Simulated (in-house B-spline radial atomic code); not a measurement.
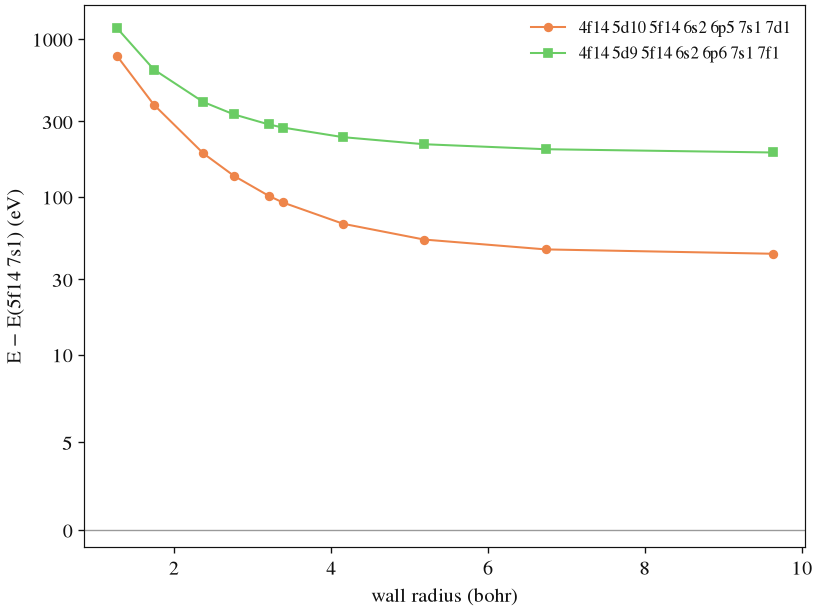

Lr²⁺ (Z = 103, 101 electrons) in the configuration [Rn] 5f14 7s1 (high spin). It is put inside a hard spherical wall of varying radius. Method: scalar-relativistic (spin-free one-electron X2C) Hartree-Fock, spin-polarised, average of configuration, Fermi nucleus, hard spherical wall, basis-set limit; computed with an in-house B-spline radial code. The plot shows the energy of other fillings against the starting one at the same radius, on a scale that is linear within ±10 eV and logarithmic beyond.

Question: Which of the fillings is lower at each radius?

Answer: Against 5f14 7s1: 4f14 5d10 5f14 6s2 6p5 7s1 7d1 lies 43.5 eV above it at 9.63 bohr and never crosses it, ending at 779.7 eV at 1.28 bohr; 4f14 5d9 5f14 6s2 6p6 7s1 7f1 lies 190.6 eV above it at 9.63 bohr and never crosses it, ending at 1171 eV at 1.28 bohr. At the tightest wall the lowest of the fillings run is 5f14 7s1; others weren't tried.

Time and hardware: 30 timed runs behind this took 0.22 to 0.39 s of wall time each (median 0.32 s), on one thread (processor not recorded).
